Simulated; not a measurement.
Single-point calculation of C6H14Cl3NSi

- system: C6H14Cl3NSi (SiCl3(NiPr2))
- method: RKS r2SCAN-d3bj/def2-TZVPPP

The geometry comes from this level: r2SCAN-D4/def2-SVP.

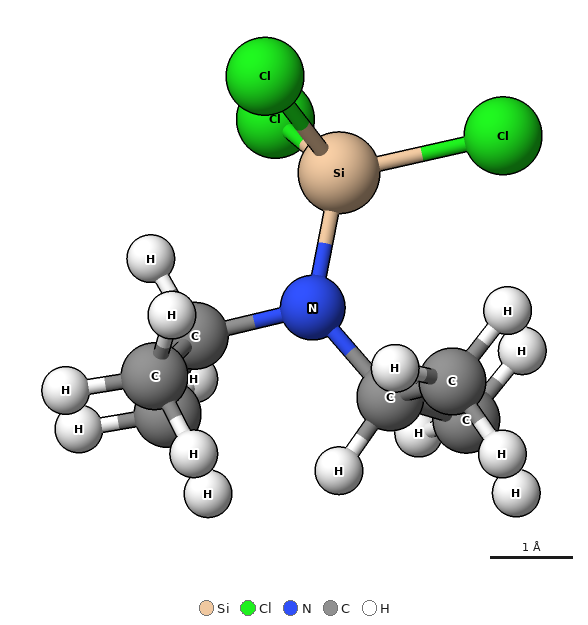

Figure 1. The input geometry (ball-and-stick view, seen on its broad side). Bond lengths as drawn: Cl–Si 2.06 to 2.07 Å, C–C 1.53 Å, C–H 1.10 to 1.11 Å, C–N 1.48 Å and N–Si 1.70 Å.

## What the run reported

| quantity | value |
| --- | --- |
| outcome | refused by the program |
| hardware | 2 CPU threads, shared host |

A setting was made wrong on purpose: basis. The program refused the input: “[file] can't be read: No such file or directory (os error 2)”

## The input
```yaml
crystal:
  periodic: [false, false, false]
  atoms:
    - {symbol: Si, position_ang: [0.795287, 1.869035, 0.889460]}
    - {symbol: Cl, position_ang: [0.598002, 1.899929, 2.949264]}
    - {symbol: Cl, position_ang: [2.791768, 2.112531, 0.455064]}
    - {symbol: Cl, position_ang: [-0.190961, 3.562949, 0.228857]}
    - {symbol: N, position_ang: [0.123220, 0.459519, 0.217052]}
    - {symbol: C, position_ang: [-1.322873, 0.285794, 0.500018]}
    - {symbol: C, position_ang: [-2.156534, 0.301757, -0.780567]}
    - {symbol: C, position_ang: [-1.589914, -0.938353, 1.375200]}
    - {symbol: C, position_ang: [0.790462, -0.604707, -0.560471]}
    - {symbol: C, position_ang: [1.307159, -0.104313, -1.909820]}
    - {symbol: C, position_ang: [1.863878, -1.334739, 0.247876]}
    - {symbol: H, position_ang: [-1.629898, 1.169950, 1.090431]}
    - {symbol: H, position_ang: [-1.917477, -0.554247, -1.432082]}
    - {symbol: H, position_ang: [-3.230145, 0.245610, -0.541798]}
    - {symbol: H, position_ang: [-1.973272, 1.229122, -1.343824]}
    - {symbol: H, position_ang: [-1.320196, -1.874739, 0.860600]}
    - {symbol: H, position_ang: [-1.010634, -0.874625, 2.308665]}
    - {symbol: H, position_ang: [-2.658874, -0.999793, 1.632844]}
    - {symbol: H, position_ang: [-0.002937, -1.340794, -0.775791]}
    - {symbol: H, position_ang: [2.126653, 0.619124, -1.781692]}
    - {symbol: H, position_ang: [0.500842, 0.387769, -2.475305]}
    - {symbol: H, position_ang: [1.690014, -0.944427, -2.511484]}
    - {symbol: H, position_ang: [2.258236, -2.192175, -0.320856]}
    - {symbol: H, position_ang: [2.709373, -0.670473, 0.482403]}
    - {symbol: H, position_ang: [1.448809, -1.709705, 1.195945]}
basis:
  gaussian: {orbitals: def2-TZVPPP}
hamiltonian: {xc: {name: r2SCAN}, dispersion: d3bj}
scf: {omitted_lower_state_checks: [starts]}
output: {forces: true}
```

Command:
```bash
dft run in.yaml --threads 2 --pin off --events-out ev --progress --plain --max-ram 32768MiB --backend cuda --devices 0, --max-vram 18GiB
```

## Output
```
Error: [file] can't be read: No such file or directory (os error 2)
```

The run behind this (25 atoms in its input) lasted 0.05 s of wall time on one NVIDIA H100 GPU, with 2 threads of AMD EPYC 7R13. The machine and GPU were shared with other jobs. The program was a development build.
